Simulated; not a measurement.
# A free layer of Zr2NF2

Program: an electronic-structure code. Level of theory: DFT PBE+D3(BJ), scalar-relativistic, plane waves, PAW. These are calculated values, not measurements.

## Step 1: The system as given

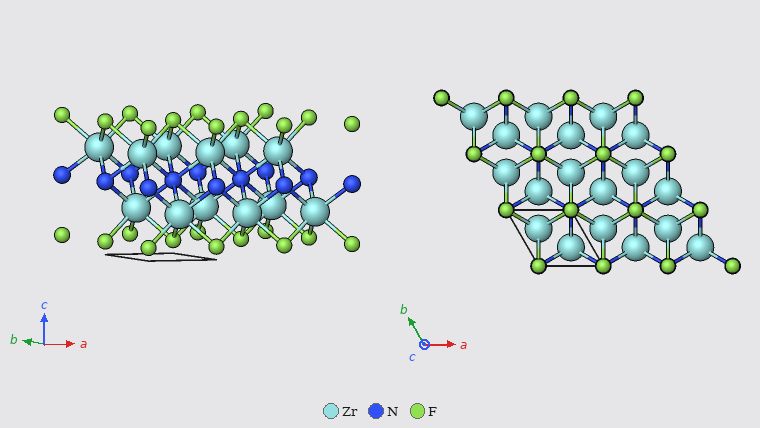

Start, viewed from the side (left, normal up) and from above (right); zirconium light teal, nitrogen blue, fluorine green; 3×3 surface cells (two deep in side views), with atoms on the cell's edges repeated; the outline under the slab is one cell, and the vacuum is left out.

Coordinates:

```xyz
5
Lattice="3.1241 0.0000 0.0000 -1.5621 2.7056 0.0000 0.0000 0.0000 34.0000" Properties=species:S:1:pos:R:3 pbc="T T T"
Zr    0.0000    1.8037   18.3495
Zr    1.5621    0.9019   15.6505
N     0.0000    0.0000   17.0000
F     0.0000    0.0000   19.7500
F     0.0000    0.0000   14.2500
```

This is the layer as relaxed in an earlier run (-10376.0587 eV a cell), work function 4.17 eV.

## Step 2: Electronic structure of the layer

Along c the cell is not periodic, so the sheet has no images above or below.

input.yaml

```yaml
crystal:
  lattice:
    - [3.1241155263, 0.0, 0.0]
    - [-1.5620577631, 2.7055634101, 0.0]
    - [0.0, 0.0, 34.0]
  atoms:
    - { symbol: Zr, position: [0.3333333333, 0.6666666667, 0.5396902004] }
    - { symbol: Zr, position: [0.6666666667, 0.3333333333, 0.4603097996] }
    - { symbol: "N", position: [0.0, 0.0, 0.5] }
    - { symbol: F, position: [0.0, 0.0, 0.5808833765] }
    - { symbol: F, position: [0.0, 0.0, 0.4191166235] }
  periodic: [true, true, false]
basis:
  ecutwfc: 420
kpoints:
  mp_grid: { grid: [15, 15, 1] }
  band_path:
    path:
      - [0, 0, 0]
      - [0.5, 0, 0]
      - [0.333333333333, 0.333333333333, 0]
      - [0, 0, 0]
    npoints: 16
hamiltonian:
  xc: pbe
  dispersion: d3bj
scf:
  occupations: { method: gaussian, width: 0.1 }
output:
  forces: true
  stress: true
  eigenvalues: true
  populations: true
  dos: { projected: true, de: 0.02, nscf_kmesh: { grid: [30, 30, 1] } }
  bader: true
```

What time and memory should one allow on 1 thread of an x86-64 CPU, shared host?

About 54 s, with a peak of 0.8 GiB.
